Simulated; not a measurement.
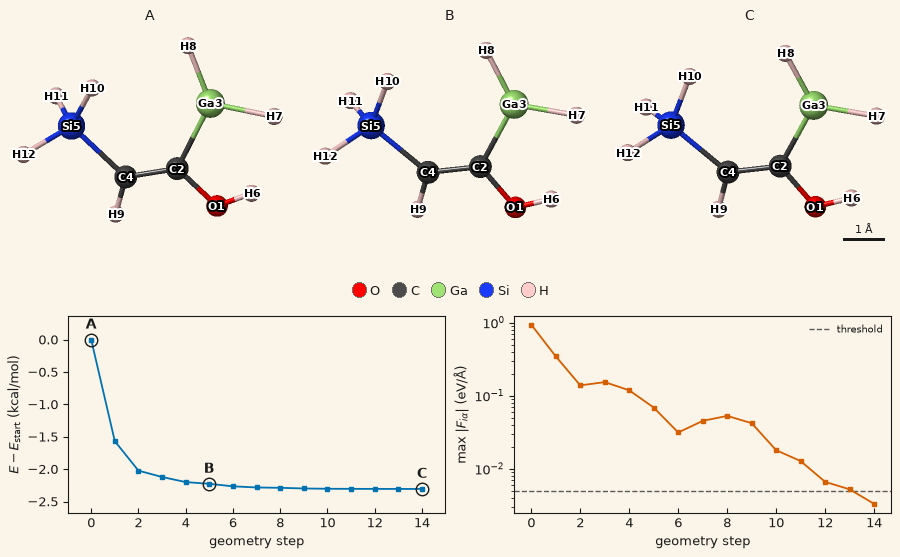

Frames of a relaxation of C2H7GaOSi, marked on the history of the run. A ball-and-stick model, seen at a tilt.

The start comes from GFN2-xTB.

Level of theory: RKS PBE0-D4/def2-TZVP. Set-up: force threshold 0.005 eV/Å; at most 150 steps.

Q: What happens along the run?

A: Over 14 geometry steps the energy falls by 2.31 kcal/mol. Largest force component: 0.93 eV/Å at the start, 0.0033 eV/Å at the end. H10 moves most after the best rigid fit: 0.43 Å. By element the largest moves are H 0.43 Å, Ga 0.14 Å, C 0.13 Å, O 0.07 Å, Si 0.05 Å. Some distances before and after: Ga3–Si5 3.576 → 3.693 Å, C2–Ga3 2.017 → 1.976 Å, Ga3–H7 1.620 → 1.581 Å, C4–Si5 1.871 → 1.846 Å. Bond angles that change, for instance: C2–C4–Si5 121.3° → 127.8°, C2–Ga3–H8 134.0° → 127.6°, O1–C2–Ga3 109.7° → 114.6°. The run took 52 s on 4 threads of INTEL XEON PLATINUM 8581C @ 2.10GHz (shared host). From step 0 to 5: H10 moves most (0.23 Å), energy −2.23 kcal/mol. From step 5 to 14: H10 moves most (0.25 Å), energy −0.08 kcal/mol.

| step | E − E(0), kcal/mol | largest force component, eV/Å |
| --- | --- | --- |
| 0 | 0.00 | 0.9332 |
| 1 | -1.57 | 0.3441 |
| 2 | -2.02 | 0.1382 |
| 3 | -2.12 | 0.1531 |
| 4 | -2.20 | 0.1183 |
| 5 | -2.23 | 0.0686 |
| 6 | -2.27 | 0.0313 |
| 7 | -2.28 | 0.0451 |
| 8 | -2.29 | 0.0529 |
| 9 | -2.30 | 0.0420 |
| 10 | -2.30 | 0.0179 |
| 11 | -2.30 | 0.0127 |
| 12 | -2.31 | 0.0066 |
| 13 | -2.31 | 0.0052 |
| 14 | -2.31 | 0.0033 |

Hardware used: 4 threads of Intel Xeon Platinum 8581C. The machine was shared with other jobs. The program was a development build.
